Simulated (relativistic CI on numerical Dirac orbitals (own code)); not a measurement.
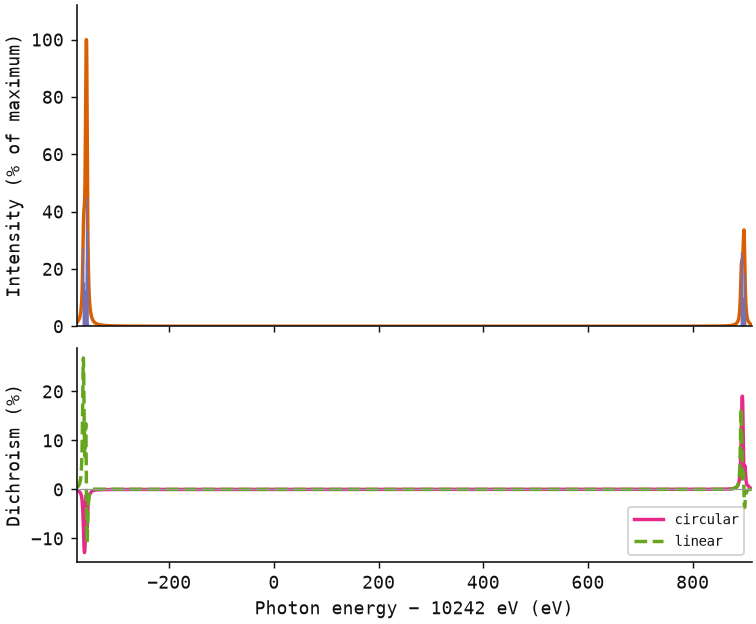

L₂,₃ X-ray absorption of Ta⁴⁺ (tantalum, Z = 73), [Xe] 4f¹⁴ 5d, in a field of Td symmetry with 10Dq = −37,000 cm⁻¹. Sticks are the strongest transitions, on a scale of their own. Multiplet model: relativistic Dirac–Coulomb–Breit theory, one configuration a step, Slater integrals scaled by 1, 300 K, Voigt broadening (Lorentzian 3 eV, Gaussian 1 eV full widths), computed with a radial Dirac CI code. Dichroism is for the ground state at zero temperature, magnetised by an exchange field of 10 meV on Sz (linear: z less the mean of x and y).

> Give the peaks, the centroid and the ground-state spin.

The main maxima lie at 9883.7 eV (100) and 11139.8 eV (34), heights in % of the largest; the centroid is at 10242.4 eV. The lower edge holds 0.71 of the intensity (branching ratio, edges parted at 10513 eV), and the core spin-orbit splitting of the orbitals is 1280 eV. The ground state has S = 0.50. The circular dichroism (Δm = −1 less Δm = +1) is largest at 11137.0 eV, 19 % of the isotropic maximum; its integrals over the lower and upper edge are −0.032 and 0.039 of the sum over the three polarisations. The magnetised ground state has ⟨Lz⟩ = 0.26 and ⟨Sz⟩ = −0.50.

Limits of the model: free-ion energies, so absolute edge positions are off by a few eV from solids.
